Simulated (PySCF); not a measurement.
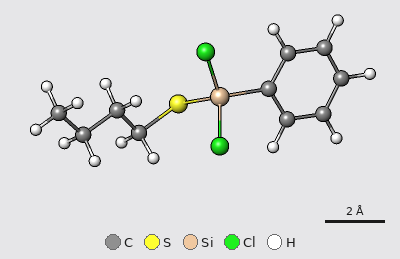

Starting structure of C₁₀H₁₄Cl₂SSi. Style: ball-and-stick. Shown at a tilt.

The start comes from GFN2-xTB. Its atoms were then displaced at random by about 0.01 Å.

These are results of PBE0-D3(BJ)/def2-SVP geometry optimisation, gas phase (PySCF 2.14.0, density-fitted response routines), not measurements.

```xyz
28

C     5.0777    0.7158   -0.2202
C     4.1237   -0.4028    0.1758
C     2.7318    0.1163    0.5820
C     1.8699   -1.0220    0.9859
S     0.2085   -0.4560    1.6015
Si   -0.7572    0.2880   -0.1757
Cl   -0.1799   -0.8677   -1.7567
Cl   -0.2109    2.2056   -0.5995
C    -2.6158    0.1598    0.1070
C    -3.2300   -1.0985    0.1543
C    -4.5995   -1.2117    0.3492
C    -5.3611   -0.0703    0.4925
C    -4.7995    1.1878    0.4263
C    -3.4235    1.2913    0.2463
H     5.2018    1.4132    0.6096
H     6.0260    0.3682   -0.5218
H     4.6377    1.3142   -1.0570
H     4.5623   -0.9466    1.0146
H     4.0133   -1.0980   -0.6574
H     2.2855    0.6751   -0.2388
H     2.8359    0.8098    1.4209
H     2.2653   -1.6099    1.8109
H     1.6591   -1.6872    0.1331
H    -2.6330   -1.9843    0.0262
H    -5.0328   -2.1979    0.3833
H    -6.4429   -0.1447    0.6382
H    -5.3734    2.0518    0.5692
H    -2.9453    2.2750    0.2127
```

**What does the optimiser find from here?**

The largest move after the best rigid fit is that of H25, 0.72 Å. Largest moves by element: H 0.72 Å, Cl 0.48 Å, S 0.46 Å, C 0.43 Å, Si 0.33 Å. Some distances before and after: C1–H16 1.054 → 1.100 Å, C13–H27 1.047 → 1.093 Å, S5–Si6 2.155 → 2.114 Å, C3–C4 1.484 → 1.518 Å. Bond angles that change, for instance: C3–C4–H22 114.2° → 111.0°, S5–C4–H23 105.6° → 108.3°, C2–C3–C4 109.8° → 112.3°. Over 15 geometry steps the energy falls by 24.2 kJ/mol.

Final geometry:

```xyz
28

C     5.1136    0.9094    0.1178
C     4.1777   -0.2887    0.1402
C     2.7720    0.0650    0.6101
C     1.8461   -1.1377    0.6145
S     0.1748   -0.7929    1.2870
Si   -0.8394    0.0384   -0.3711
Cl   -0.4728   -1.1211   -2.0478
Cl   -0.1953    1.9427   -0.8735
C    -2.6474    0.0779    0.0371
C    -3.2753   -1.1091    0.4485
C    -4.6310   -1.1156    0.7645
C    -5.3739    0.0618    0.6734
C    -4.7603    1.2456    0.2672
C    -3.4034    1.2545   -0.0492
H     5.2100    1.3589    1.1190
H     6.1225    0.6288   -0.2200
H     4.7404    1.6936   -0.5600
H     4.5949   -1.0740    0.7954
H     4.1227   -0.7364   -0.8678
H     2.3501    0.8518   -0.0370
H     2.8115    0.4958    1.6251
H     2.2368   -1.9339    1.2670
H     1.7322   -1.5704   -0.3916
H    -2.6981   -2.0348    0.5270
H    -5.1108   -2.0434    1.0846
H    -6.4380    0.0557    0.9219
H    -5.3410    2.1683    0.1965
H    -2.9245    2.1842   -0.3664
```

The end point in the same view:

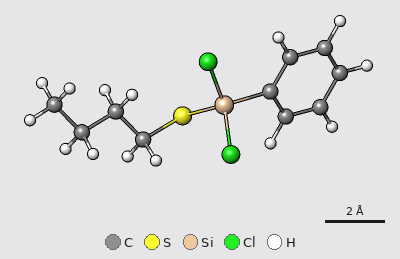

Timing: the PBE0-D3(BJ)/def2-SVP geometry optimisation behind this (28 atoms in its input) took 9.3 min (wall time) on 2 threads of Intel Xeon Platinum 8488C, with a peak memory of 2.3 GiB. The host was shared, so the time is rough.
